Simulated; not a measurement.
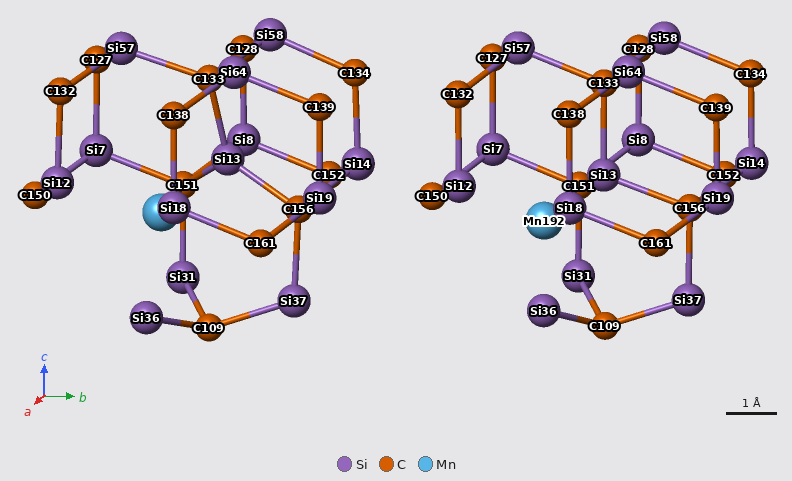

Two geometries of a defect cell of composition Si₉₆C₉₅Mn, drawn at one scale. One is the start of a relaxation, the other its converged end. Style: ball-and-stick. Shown: the atoms within 4.2 Å of the atom that moves most (axes of the cell of the calculation (origin shifted)), slightly off an axis.

Level of theory: DFT, PBEsol, PAW, plane waves. Set-up: plane-wave cutoff 420 eV; k-point mesh 1 × 1 × 1; mesh shifted by (0.25, 0.25, 0.25); collinear spin; atoms relaxed in a fixed cell; force threshold 0.03 eV/Å; at most 80 steps.

Q: Which of the two is the end point?

A: The left one is the relaxed one. The largest move is that of Si13, 0.61 Å along [−2 1 1]. Largest moves by element: Si 0.61 Å, Mn 0.41 Å, C 0.10 Å. The cell stays as it was. Among the contacts that change: Si13–Si36 3.074 → 3.748 Å, Si12–Si13 3.065 → 3.684 Å, Si13–Si18 3.087 → 3.647 Å, Si13–Si58 3.089 → 2.674 Å. Among the angles between lasting bonds that change: Si13–C156–Si14 112.0° → 92.2°, Si13–C133–Si58 109.8° → 91.5°, Si8–C151–Si13 110.0° → 91.8°. The energy falls by 6.846 eV per cell of the calculation in 9 geometry steps. Largest force component: 8.8 eV/Å at the start, 0.016 eV/Å at the end.

The PBEsol relaxation behind this (192 atoms in its input) took 24 s on one NVIDIA GB200 GPU, with 8 threads of Arm Neoverse V2. Command: `dft run in.yaml --threads 8 --pin off --max-ram 118750MiB --runs-dir r --events-out ev --progress --plain --backend cuda --devices 0, --max-vram 170GiB`. The host was shared with other jobs. The program was a development build.
